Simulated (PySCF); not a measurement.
## Geometry relaxation of Si₃N₂H₁₀S

The run: geometry relaxation of Si₃N₂H₁₀S, SMILES N[SiH](N[SiH3])S[SiH3]. Method and program: PBE0-D3(BJ)/def2-SVP geometry optimisation, gas phase (PySCF 2.14.0).

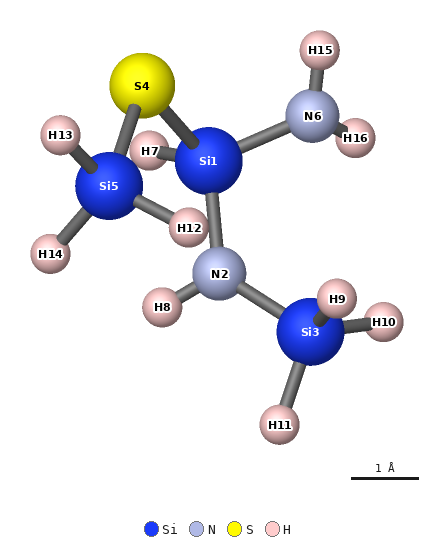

*The starting structure (ball-and-stick view, seen at a tilt; atoms are numbered from 1 in the order of the input).*

The input:
```
{"job": {"xc": "PBE0", "basis": "def2-SVP", "d3": "d3bj", "grid": 2, "kind": "geom", "shake": 0.01}, "charge": 0, "multiplicity": 1}
Si    -0.410978     0.998649    -0.842173
N     -1.134735    -0.283562     0.038877
Si    -0.864073    -1.984048    -0.112201
S      1.264849     1.996452     0.138240
Si     1.403743     0.979598     2.000262
N      0.264511     0.357700    -2.258802
H     -1.446895     2.057049    -0.978347
H     -1.666277     0.012515     0.825749
H      0.564779    -2.314221     0.118570
H     -1.269741    -2.406637    -1.431070
H     -1.688671    -2.586477     0.945626
H      1.731634    -0.418667     1.807524
H      2.456943     1.716166     2.657451
H      0.131372     1.117250     2.748717
H      0.970588     0.874192    -2.736766
H     -0.318502    -0.127275    -2.899513
```

The first line tells a small driver script what to run in PySCF; the rest is the geometry in Å.

Run as:
```bash
OMP_NUM_THREADS=1 python <driver script> task.json out
```

The program's output:
```
step   0  E = -1381.20097129  max force = 0.017031
step   1  E = -1381.20922732  max force = 0.003981
step   2  E = -1381.20960517  max force = 0.002355
step   3  E = -1381.20985828  max force = 0.001940
step   4  E = -1381.21013025  max force = 0.002765
step   5  E = -1381.21036778  max force = 0.002462
step   6  E = -1381.21049238  max force = 0.001409
step   7  E = -1381.21053418  max force = 0.000661
step   8  E = -1381.21054418  max force = 0.000318
optimisation converged
```

Trajectory as extended XYZ (Å, eV, eV/Å), 7 of the 9 frames kept, from step=0 to step=8:
```
16
Properties=species:S:1:pos:R:3:forces:R:3 step=0 energy=-37584.39280
Si   -0.4110    0.9987   -0.8422    0.1352   0.7243   0.6435
N    -1.1347   -0.2836    0.0389    0.5253   0.1957  -0.4698
Si   -0.8641   -1.9841   -0.1122    0.5543   0.3532   0.6206
S     1.2649    1.9965    0.1382   -0.1755   0.1486  -0.4157
Si    1.4037    0.9796    2.0003   -0.8015   0.3617  -0.6228
N     0.2645    0.3577   -2.2588    0.0789  -0.2625   0.3869
H    -1.4469    2.0570   -0.9784   -0.0657   0.1116  -0.0700
H    -1.6663    0.0125    0.8257   -0.7021   0.2452   0.7859
H     0.5648   -2.3142    0.1186    0.1509  -0.2260  -0.0394
H    -1.2697   -2.4066   -1.4311   -0.2560  -0.5109  -0.8758
H    -1.6887   -2.5865    0.9456   -0.2513  -0.3603   0.2189
H     1.7316   -0.4187    1.8075    0.2205  -0.8351   0.0661
H     2.4569    1.7162    2.6574    0.7026   0.3162   0.6051
H     0.1314    1.1173    2.7487   -0.1521  -0.0817   0.2340
H     0.9706    0.8742   -2.7368    0.6884   0.3507  -0.3081
H    -0.3185   -0.1273   -2.8995   -0.6519  -0.5306  -0.7593
16
Properties=species:S:1:pos:R:3:forces:R:3 step=1 energy=-37584.61746
Si   -0.4447    1.0663   -0.8333    0.0236   0.0278  -0.0081
N    -1.0841   -0.2173    0.1290   -0.0864   0.1622   0.2047
Si   -0.7540   -1.9264   -0.0370    0.0040  -0.1544  -0.0641
S     1.2659    2.0551    0.0466    0.0199   0.0081  -0.0320
Si    1.3927    0.9833    1.8989   -0.0783  -0.0382   0.0759
N     0.1208    0.3132   -2.2696    0.1313   0.0071  -0.1660
H    -1.4758    2.1333   -0.9952   -0.0549  -0.0535   0.0335
H    -1.7185    0.0503    0.8780   -0.0078  -0.0863  -0.0319
H     0.6846   -2.2790    0.1577   -0.0220   0.0506   0.0246
H    -1.1644   -2.4619   -1.3693   -0.0304   0.0338  -0.0413
H    -1.5809   -2.6214    0.9991    0.0550   0.0515   0.0191
H     1.7450   -0.4564    1.7449   -0.0042  -0.0184  -0.0585
H     2.4852    1.6606    2.6501    0.0365   0.0392   0.0168
H     0.1311    1.0854    2.6974    0.0274   0.0133  -0.0355
H     0.9119    0.7214   -2.7569    0.0150  -0.0742   0.0402
H    -0.5277   -0.1182   -2.9205   -0.0287   0.0315   0.0225
16
Properties=species:S:1:pos:R:3:forces:R:3 step=3 energy=-37584.63463
Si   -0.4516    1.0662   -0.8219    0.0374  -0.0024   0.0406
N    -1.0966   -0.2000    0.1652    0.0956   0.0148  -0.0226
Si   -0.7486   -1.9024   -0.0675   -0.0027   0.0372  -0.0219
S     1.2621    2.0605    0.0453   -0.0147   0.0305  -0.0192
Si    1.3730    0.9833    1.8973    0.0263  -0.0246  -0.0038
N     0.1362    0.2792   -2.2379   -0.0998   0.0061   0.0177
H    -1.4956    2.1171   -1.0016   -0.0069  -0.0182  -0.0342
H    -1.7266    0.0415    0.9235   -0.0519  -0.0007  -0.0068
H     0.7054   -2.2115    0.0489    0.0108  -0.0137  -0.0165
H    -1.2323   -2.4003   -1.3923   -0.0089  -0.0145   0.0248
H    -1.4892   -2.6250    1.0098   -0.0042  -0.0170   0.0123
H     1.6939   -0.4611    1.7090    0.0033   0.0113   0.0146
H     2.4852    1.6407    2.6456   -0.0171  -0.0156  -0.0090
H     0.1168    1.1106    2.6933   -0.0091   0.0043   0.0178
H     0.9675    0.6290   -2.6998    0.0358  -0.0264   0.0338
H    -0.5123   -0.1393   -2.8970    0.0061   0.0290  -0.0278
16
Properties=species:S:1:pos:R:3:forces:R:3 step=4 energy=-37584.64203
Si   -0.4567    1.0738   -0.8185    0.0696  -0.0590   0.0138
N    -1.0936   -0.1939    0.1714    0.0876  -0.0665  -0.0028
Si   -0.7514   -1.8983   -0.0803    0.0099   0.1328   0.0168
S     1.2471    2.0805    0.0526   -0.0411   0.0107   0.0198
Si    1.3626    0.9837    1.8967    0.0300   0.0075  -0.0415
N     0.1474    0.2757   -2.2222   -0.1422   0.0015   0.0184
H    -1.5131    2.1065   -1.0245    0.0063   0.0017  -0.0309
H    -1.7293    0.0333    0.9288   -0.0582   0.0279   0.0080
H     0.7080   -2.1994   -0.0338    0.0055  -0.0146  -0.0284
H    -1.3065   -2.4010   -1.3746    0.0027  -0.0262   0.0154
H    -1.4274   -2.6189    1.0409   -0.0171  -0.0182  -0.0043
H     1.6787   -0.4582    1.6864    0.0022   0.0017   0.0272
H     2.4822    1.6306    2.6426   -0.0098  -0.0161  -0.0053
H     0.1136    1.1120    2.7036   -0.0099  -0.0053   0.0113
H     1.0189    0.5748   -2.6425    0.0324  -0.0058   0.0165
H    -0.4934   -0.1128   -2.9066    0.0321   0.0280  -0.0337
16
Properties=species:S:1:pos:R:3:forces:R:3 step=5 energy=-37584.64849
Si   -0.4643    1.0797   -0.8183    0.0620  -0.0631  -0.0302
N    -1.0957   -0.1841    0.1789    0.0552  -0.1031   0.0278
Si   -0.7527   -1.8873   -0.0857    0.0031   0.1266   0.0431
S     1.2214    2.1021    0.0658   -0.0420  -0.0174   0.0489
Si    1.3534    0.9760    1.8946    0.0189   0.0390  -0.0481
N     0.1551    0.2747   -2.2113   -0.1209   0.0021   0.0048
H    -1.5277    2.0960   -1.0627    0.0101   0.0099  -0.0145
H    -1.7454    0.0327    0.9278   -0.0330   0.0417   0.0060
H     0.7093   -2.1761   -0.1176    0.0024  -0.0044  -0.0244
H    -1.3779   -2.4101   -1.3392    0.0093  -0.0190  -0.0024
H    -1.3567   -2.6074    1.0776   -0.0183  -0.0105  -0.0135
H     1.6760   -0.4603    1.6621   -0.0011  -0.0083   0.0202
H     2.4768    1.6165    2.6394    0.0018  -0.0092  -0.0022
H     0.1125    1.0915    2.7159   -0.0067  -0.0111   0.0011
H     1.0717    0.5096   -2.5715    0.0225   0.0075   0.0069
H    -0.4687   -0.0651   -2.9358    0.0368   0.0193  -0.0235
16
Properties=species:S:1:pos:R:3:forces:R:3 step=7 energy=-37584.65302
Si   -0.4714    1.0758   -0.8254   -0.0050   0.0038  -0.0340
N    -1.0986   -0.1785    0.1870    0.0052  -0.0244   0.0249
Si   -0.7557   -1.8781   -0.0747   -0.0150  -0.0085   0.0063
S     1.1886    2.1126    0.0839    0.0042  -0.0094   0.0133
Si    1.3496    0.9634    1.8943   -0.0011   0.0126  -0.0056
N     0.1558    0.2824   -2.2195   -0.0004  -0.0001   0.0020
H    -1.5346    2.0844   -1.1008   -0.0057  -0.0037   0.0065
H    -1.7656    0.0462    0.9194    0.0087   0.0159  -0.0030
H     0.7064   -2.1545   -0.1611    0.0015   0.0053   0.0011
H    -1.4155   -2.4259   -1.3002    0.0052   0.0032  -0.0072
H    -1.3173   -2.5989    1.1098   -0.0007   0.0035  -0.0043
H     1.6865   -0.4678    1.6483   -0.0027  -0.0030  -0.0013
H     2.4753    1.6048    2.6346    0.0024   0.0014  -0.0001
H     0.1162    1.0532    2.7303   -0.0001  -0.0026  -0.0012
H     1.1080    0.4627   -2.5147    0.0016  -0.0005   0.0050
H    -0.4405    0.0066   -2.9916    0.0017   0.0065  -0.0024
16
Properties=species:S:1:pos:R:3:forces:R:3 step=8 energy=-37584.65329
Si   -0.4717    1.0734   -0.8267   -0.0114   0.0099  -0.0117
N    -1.0966   -0.1800    0.1892    0.0014  -0.0007   0.0104
Si   -0.7580   -1.8796   -0.0730   -0.0091  -0.0163  -0.0058
S     1.1861    2.1116    0.0852    0.0087   0.0006  -0.0020
Si    1.3497    0.9633    1.8948   -0.0025  -0.0023   0.0030
N     0.1563    0.2844   -2.2223    0.0098  -0.0005  -0.0001
H    -1.5366    2.0806   -1.1007   -0.0055  -0.0055   0.0027
H    -1.7637    0.0495    0.9201    0.0077   0.0044  -0.0004
H     0.7043   -2.1559   -0.1598    0.0007   0.0011   0.0046
H    -1.4158   -2.4253   -1.3007    0.0029   0.0041  -0.0024
H    -1.3218   -2.6012    1.1097    0.0002   0.0020  -0.0006
H     1.6856   -0.4684    1.6492   -0.0006   0.0004  -0.0018
H     2.4769    1.6047    2.6329    0.0000   0.0013   0.0004
H     0.1174    1.0521    2.7324    0.0006   0.0005   0.0004
H     1.1114    0.4612   -2.5102   -0.0003  -0.0028   0.0041
H    -0.4365    0.0178   -3.0002   -0.0026   0.0038  -0.0008
```

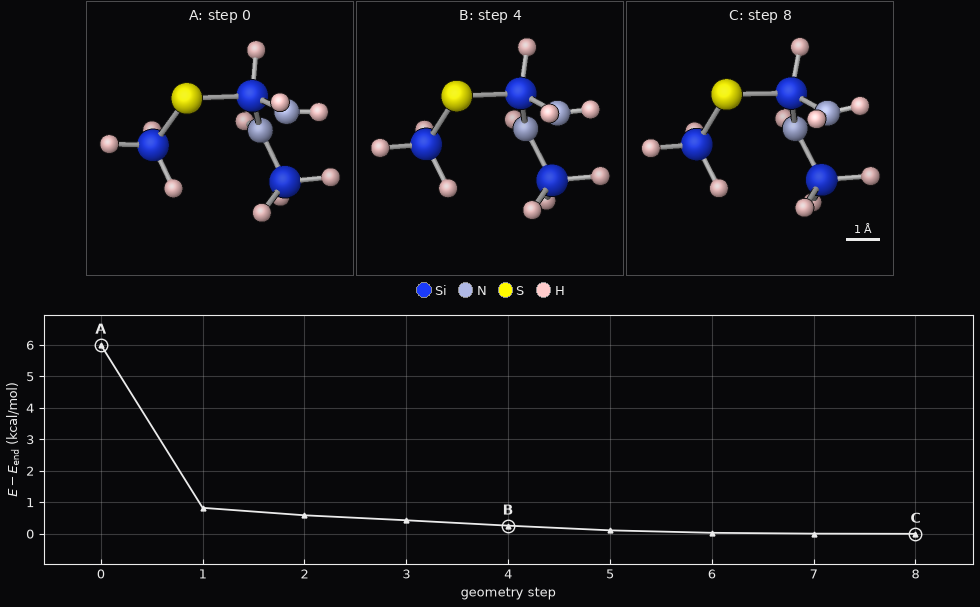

*Frames of the relaxation (ball-and-stick view, seen at a tilt) above the curves, on which the letters mark them (steps are counted from 0).*

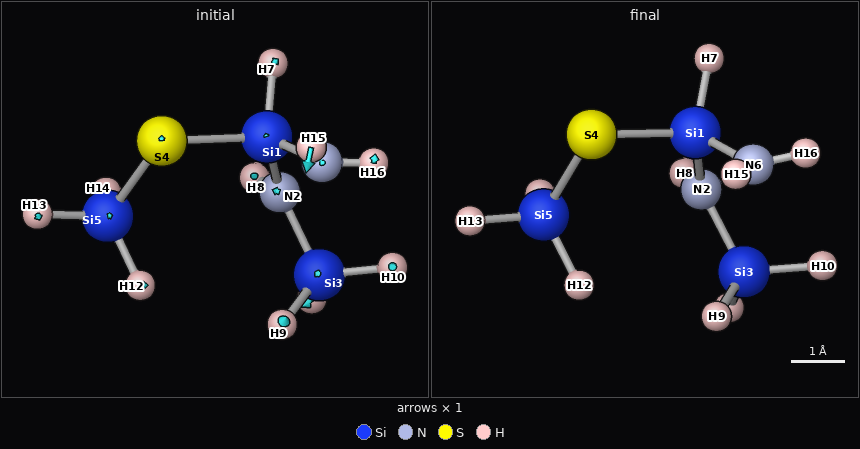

*Before (left) and after (right) the relaxation, at one scale (ball-and-stick view, seen at a tilt). The teal arrows give the displacements, at true length.*

Over 8 geometry steps the energy falls by 6.01 kcal/mol. The largest force component goes from 0.88 to 0.016 eV/Å. The atom that moves furthest after the best rigid fit is H15 (0.53 Å). By element the largest moves are H 0.53 Å, N 0.17 Å, Si 0.14 Å, S 0.12 Å. Distances before and after: Si3–H10 1.443 → 1.496 Å, Si5–H13 1.443 → 1.492 Å, Si5–H12 1.449 → 1.491 Å, Si1–N6 1.695 → 1.722 Å. Among the angles that change: Si1–N2–Si3 128.6° → 123.0°, Si1–N2–H8 114.2° → 119.7°, H10–Si3–H11 112.3° → 107.9°. (Atoms are counted from 1 in the order of the input.)

Key numbers:

```csv
quantity,value
outcome,converged
total energy,−1381.210544 hartree
dipole moment,1.66 D
point group,C1
hardware,"1 CPU thread, shared host"
wall time,1.9 min
peak memory,0.79 GiB
```

Hardware: one thread of Intel Xeon Platinum 8488C. The machine was shared with other jobs.
